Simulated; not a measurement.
# Bands of 2H-MoTe₂ monolayer along high-symmetry lines in an electric field

2H-MoTe₂ monolayer, a = 3.504 Å in the plane. A PBE calculation by the program (a plane-wave cutoff of 420 eV and 18 × 18 × 1 k-points). The field stands at right angles to the layer. Each panel has its zero at its own valence-band top.

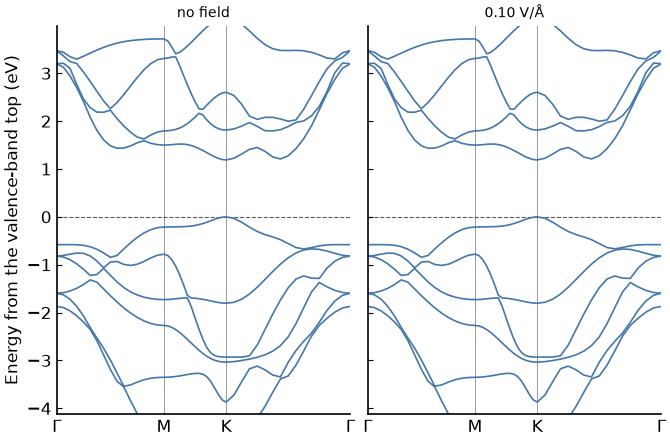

| field | gap on the path (eV) | smallest vertical gap (eV) | valence top | conduction bottom |
| --- | --- | --- | --- | --- |
| no field | 1.19 | 1.19 | K | K |
| 0.10 V/Å | 1.19 | 1.19 | K | K |

The gap on this path changes by less than 0.01 eV. Gaps from PBE tend to fall short of measured ones, often by a third or more. Spin–orbit coupling is left out.

What the underlying runs cost (PBE-D3(BJ), Te2Mo, 3 atoms, k-mesh 18×18×1, cutoff 420 eV), all on 2 threads of Arm Neoverse V1, shared host:

| run | wall time |
| --- | --- |
| SCF, bands and DOS | 24 s |
| SCF and bands | 25 s |
